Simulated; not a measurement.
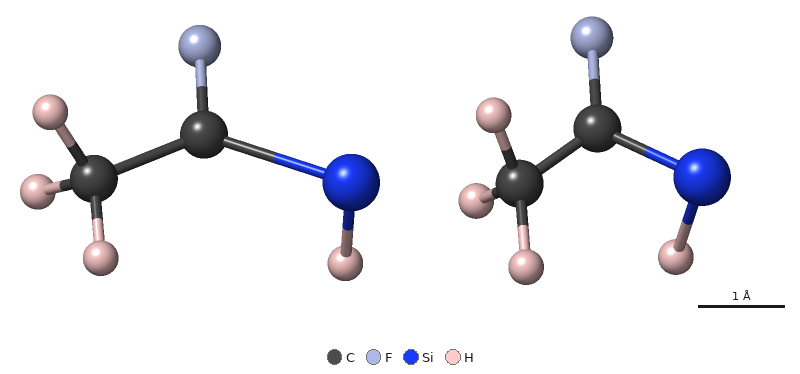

Two geometries of C₂H₄FSi (charge +1), drawn at one scale. One is the start of a relaxation, the other its converged end. The picture is a ball-and-stick view, seen at a tilt.

The calculation used RKS PBE-D4/def2-SVP. Set-up: force threshold 0.03 eV/Å; at most 250 steps.

**Which geometry has the lower energy?**

The left one is the relaxed one. After 15 accepted moves (18 points after the start) the energy has fallen by 125.8 kcal/mol. Largest force component: 19 eV/Å at the start, 0.017 eV/Å at the end. The line search rejected the trial steps at points 10, 15, 17 of the run, counted from 0. An H atom moves most after the best rigid fit: 0.82 Å. Largest moves by element: H 0.82 Å, Si 0.62 Å, C 0.31 Å, F 0.15 Å. Among the contacts that change: C–Si 2.188 → 3.027 Å, C–Si 1.563 → 1.915 Å, C–C 1.172 → 1.461 Å, H–Si 1.662 → 1.543 Å. Among the angles between lasting bonds that change: C–C–Si 105.4° → 126.9°, C–C–H 88.5° → 108.8°, H–C–H 120.7° → 105.3°.

Run time: the run behind this (8 atoms in its input) took 18 s (wall time) on 2 threads of Intel Xeon Platinum 8488C. Launch command: `dft run in.yaml --threads 2 --pin off --events-out ev --progress --plain --max-ram 4352MiB`. The host was shared, so the time is rough. The program was a development build.
